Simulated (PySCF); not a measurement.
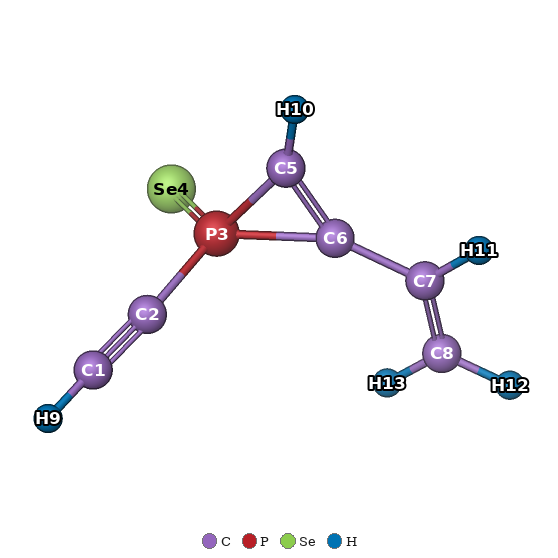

The geometry was computed by an optimisation with GFN2-xTB. No frequency run is at hand to confirm it as a minimum. Method: B3LYP/pcJ-1 (pcSseg-1 on Se) indirect spin-spin coupling, non-relativistic, gas phase (PySCF 2.14.0). Isotopes: 13C, 1H, 31P.

Give the spin–spin coupling constants of these pairs, with the number of bonds between them: C2/P3, P3/C6, P3/C5, C1/P3, P3/H10, P3/C7, P3/C8, P3/H9, P3/H11.

| pair | bonds apart | J (Hz) |
| --- | --- | --- |
| C2, P3 | 1 | 131.3 |
| P3, C6 | 1 | 0.5 |
| P3, C5 | 1 | 4.7 |
| C1, P3 | 2 | 28.6 |
| P3, H10 | 2 | 15.1 |
| P3, C7 | 2 | 1.9 |
| P3, C8 | 3 | 11.2 |
| P3, H9 | 3 | 12.7 |
| P3, H11 | 3 | 35.3 |

The geometry is semi-empirical. Around P, Se such bond lengths and angles can be off by a tenth of an ångström or more and by several degrees, and values that hang on the shape move with them.

The PySCF run behind this (13 atoms in its input) took 2.9 min (wall time) on one thread of Arm Neoverse N1, with a peak memory of 1.2 GiB. The host was shared with other jobs, which can slow a run.
